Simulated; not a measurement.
**AlH5OSn: vertical energies of changing the electron count**

What does it cost to change the electron count of AlH5OSn? The task is vertical energies of changing the electron count, for AlH5OSn. SMILES: [OH][SnH2][AlH2].

Program: an electronic-structure code, driven from Python. Level of theory: MP2/def2-SVP. These are calculated values, not measurements.

## Step 1: The structure

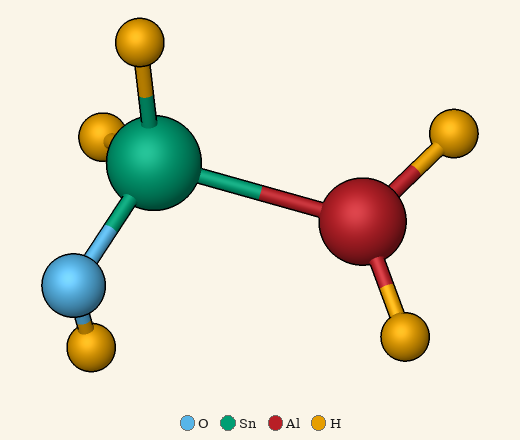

The starting structure, viewed from a chosen angle; oxygen blue, tin teal, aluminium red, hydrogen amber.

No structure file is read: the coordinates are typed or built in the script.

## Step 2: The script

Input file ip_alh5osn.py:

```python
import dft

config = {
    "basis_set": "def2-SVP",
    "method": "MP2",
}


def energy_of(molecule, charge=0, unpaired=0):
    calc = (
        molecule.calculation()
        .basis(gaussian=config["basis_set"])
        .correlation(config["method"])
    )
    if charge:
        calc = calc.charge(charge)
    if unpaired:
        calc = calc.spin("collinear", total=unpaired)
    report = calc.run().report
    if report["published_state_doubts"]:
        print("  doubts:", report["published_state_doubts"])
    return report["free_energy_ev"]

geometry_ang = [
    ("O", (-2.0395, 0.4624, -0.6041)),
    ("Sn", (-0.2202, 0.9531, -0.1471)),
    ("Al", (1.003, -1.2314, 0.6253)),
    ("H", (-1.9347, -0.2335, -1.2594)),
    ("H", (0.5958, 1.6118, -1.567)),
    ("H", (-0.2052, 2.1498, 1.1474)),
    ("H", (0.2849, -2.6252, 0.6768)),
    ("H", (2.608, -1.1442, 1.0722)),
]
system = dft.Crystal.molecule()
for symbol, xyz in geometry_ang:
    system = system.atom(symbol, xyz)

parent = energy_of(system, 0, 0)
cation = energy_of(system, 1, 1)
print(f"E(N)   = {parent:.5f} eV")
print(f"E(N-1) = {cation:.5f} eV  (1 unpaired)")
print(f"vertical ionisation energy {cation - parent:.3f} eV")
```

## Step 3: The input behind the calls

The package turns the script's settings into the engine's input (first run):

```yaml
crystal:
  periodic: [false, false, false]
  atoms:
    - { symbol: O, position_ang: [-2.0395, 0.4624, -0.6041] }
    - { symbol: Sn, position_ang: [-0.2202, 0.9531, -0.1471] }
    - { symbol: Al, position_ang: [1.003, -1.2314, 0.6253] }
    - { symbol: H, position_ang: [-1.9347, -0.2335, -1.2594] }
    - { symbol: H, position_ang: [0.5958, 1.6118, -1.567] }
    - { symbol: H, position_ang: [-0.2052, 2.1498, 1.1474] }
    - { symbol: H, position_ang: [0.2849, -2.6252, 0.6768] }
    - { symbol: H, position_ang: [2.608, -1.1442, 1.0722] }
basis:
  gaussian:
    orbitals: def2-SVP
correlation:
  method: mp2
```

## Step 4: Launch

Started as:

```console
$ python ip_alh5osn.py
```

Output:

```text
E(N)   = -14510.12975 eV
E(N-1) = -14501.04983 eV  (1 unpaired)
vertical ionisation energy 9.080 eV
```

Run time: 4.6 s. Hardware: 1 thread of Arm Neoverse V2, shared host; peak memory 0.25 GiB.

## Step 5: What changed from run to run

The engine's inputs for the other runs:

Run 2, against run 1:

```diff
@@ -14,0 +15,4 @@
+magnetization:
+  spin_polarized: true
+  initial_magnetization: 1.0
+total_charge: 1.0
```

## Step 6: The engine's runs

The 2 runs, in the order started:

```tsv
run	system	unpaired or total moment	energy (eV)	<S²>	iterations in all	CPU time (s)
1	AlH5OSn	not set	-14510.1298	0.00	14	0.99
2	AlH5OSn, charge +1	1	-14501.0498	0.78	45	3.2
```

Totals carry meaning only in balanced differences at one level of theory.

## Step 7: Summary of results

| quantity | value |
| --- | --- |
| vertical ionisation energy | 9.080 eV |
| runs compared | 2 |

What this shows: The ionisation energy is a difference of two total energies at the neutral geometry. At this unrelaxed geometry removing an electron costs 9.08 eV. Reading the output:
- The geometry is a force-field or estimated start, not a minimum of this method, and the basis set is short of its limit. All parts are taken at fixed geometry, without zero-point energy. At an unrelaxed start these energies can be a whole eV from those at the minimum, and a small affinity can change sign.
- def2 sets replace the cores of elements past krypton by effective core potentials.
